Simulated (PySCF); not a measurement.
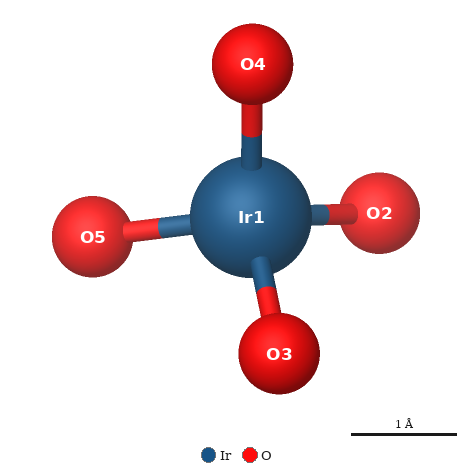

Atoms carry their numbers in the input. The species has charge +1 and is a spin singlet. Computed geometry: PBE/def2-SVP with core potentials optimisation.

List the bonds and their lengths.

```json
{"bond": "Ir1–O2", "length (Å)": "1.714"}
{"bond": "Ir1–O3", "length (Å)": "1.714"}
{"bond": "Ir1–O4", "length (Å)": "1.714"}
{"bond": "Ir1–O5", "length (Å)": "1.714"}
```

The search tried a few shapes and spins; others may lie lower.

Cost: the run behind this (5 atoms in its input) took 13 s of wall time on 4 threads (processor not recorded).
